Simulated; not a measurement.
C$_{6}$H$_{15}$InO$_{3}$ (SMILES CC[O][In]([O]CC)[O]CC)

Input file:

```
crystal:
  periodic: [false, false, false]
  atoms:
    - {symbol: C, position_ang: [0.475656, -2.872180, 0.759600]}
    - {symbol: C, position_ang: [1.503622, -2.448467, -0.267080]}
    - {symbol: O, position_ang: [1.756711, -1.061743, -0.265480]}
    - {symbol: In, position_ang: [0.285426, 0.252736, -0.380818]}
    - {symbol: O, position_ang: [-1.588012, -0.341207, -0.576052]}
    - {symbol: C, position_ang: [-2.641879, 0.580350, -0.771303]}
    - {symbol: C, position_ang: [-3.958174, -0.146987, -0.625539]}
    - {symbol: O, position_ang: [0.636118, 2.195534, -0.348627]}
    - {symbol: C, position_ang: [1.925950, 2.709183, -0.109837]}
    - {symbol: C, position_ang: [2.596688, 2.110727, 1.107812]}
    - {symbol: H, position_ang: [-0.502438, -2.426401, 0.543373]}
    - {symbol: H, position_ang: [0.347050, -3.958138, 0.758305]}
    - {symbol: H, position_ang: [0.788282, -2.567534, 1.761901]}
    - {symbol: H, position_ang: [1.188919, -2.787341, -1.264407]}
    - {symbol: H, position_ang: [2.461757, -2.938647, -0.054091]}
    - {symbol: H, position_ang: [-2.580300, 1.034290, -1.770543]}
    - {symbol: H, position_ang: [-2.593019, 1.405845, -0.047443]}
    - {symbol: H, position_ang: [-4.027747, -0.957781, -1.353869]}
    - {symbol: H, position_ang: [-4.048736, -0.577282, 0.374197]}
    - {symbol: H, position_ang: [-4.795841, 0.537235, -0.786538]}
    - {symbol: H, position_ang: [2.570301, 2.569600, -0.989625]}
    - {symbol: H, position_ang: [1.809356, 3.791324, 0.029011]}
    - {symbol: H, position_ang: [1.981995, 2.266625, 1.998464]}
    - {symbol: H, position_ang: [2.762143, 1.034738, 0.975844]}
    - {symbol: H, position_ang: [3.572872, 2.571323, 1.283246]}
basis:
  gaussian: {orbitals: def2-TZVPP}
hamiltonian: {xc: pbe0, dispersion: d4}
output: {orbitals: {seedname: orbitals}}
```

Command:

```sh
dft run in.yaml --threads 4 --pin off --events-out ev --progress --plain --max-ram 46080MiB --backend cuda --devices 0, --max-vram 37GiB
```

Geometry: PBE0-D4/def2-TZVP; core potentials replace the inner electrons of In.

These are results of RKS PBE0-D4/def2-TZVPP, not measurements.

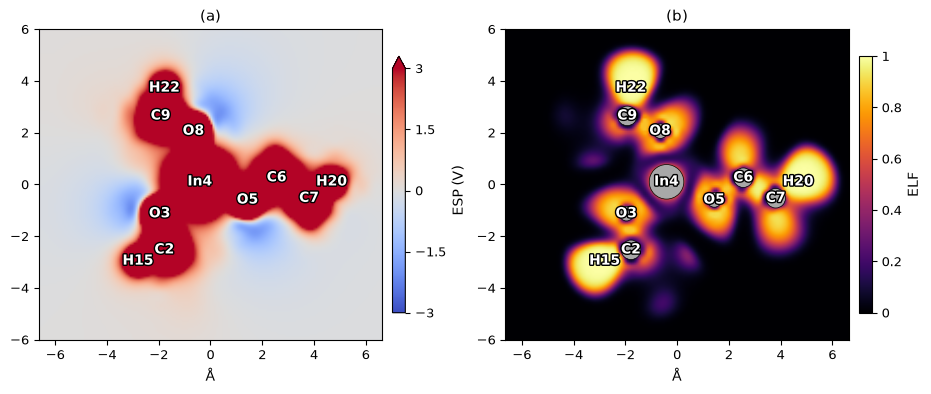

Figure 1. (a) electrostatic potential; (b) electron localisation function on the plane of atoms O3, In4 and O5. Grey discs cover the atomic cores in the ELF map.

**Describe what can be read from this map.**

The plane passes through C, O, In and H nuclei. C–O (1.41 Å): the ELF peaks at about 0.85 between the atoms: a polar covalent bond. C–C (1.51 Å): the ELF peaks at about 0.95 between the atoms; a shared electron pair. In–O (1.97 Å): the ELF peaks at about 0.85 in the valence shell of O, 0.6 Å from its nucleus, and is about 0.15 at the midpoint. C–H (1.10 Å): the ELF climbs to about 1 towards the hydrogen, as it does in any bond to H; a covalent bond by its length. The ELF also peaks beside O5 and O3, away from the bonds: lone-pair regions. In this plane, outside the dense part of the molecule, the potential is most negative (−2.1 V) near O3.

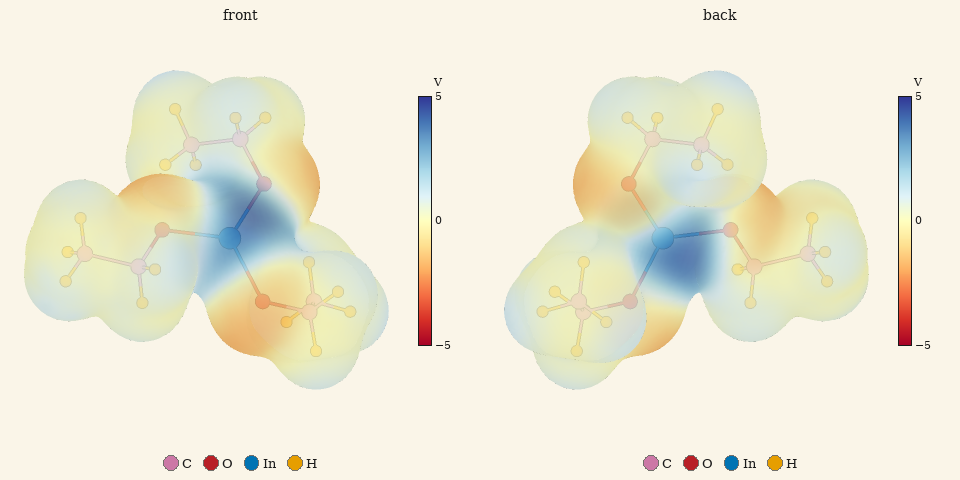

Figure 2. The electrostatic potential painted on the density surface at 0.004 e/bohr³, seen from the front and from behind; red is negative and blue positive.

**Where is the surface potential most negative and most positive?**

The most negative region (about −1.7 V) lies over O8, the most positive (about +4.0 V) over In4. O8 is a likely acceptor of a hydrogen bond.

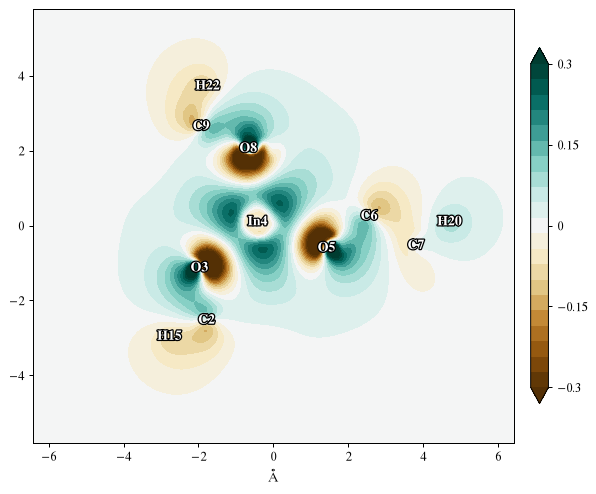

Figure 3. The LUMO on the plane of atoms O3, In4 and O5 (values in Å⁻³ᐟ²; the overall sign is arbitrary).

**Where does this orbital lie, and at what energy?**

It lies mainly on In4 (about 50 %), O8 (about 10 %), O3 (about 10 %) and O5 (about 10 %). Its energy is −1.58 eV.

Run time: the PBE0-D4/def2-TZVPP single point behind this (25 atoms in its input) took 3.1 s (wall time) on one NVIDIA H100 GPU, with 4 threads of AMD EPYC 7R13. The host and GPU were shared, and the program was a development build.
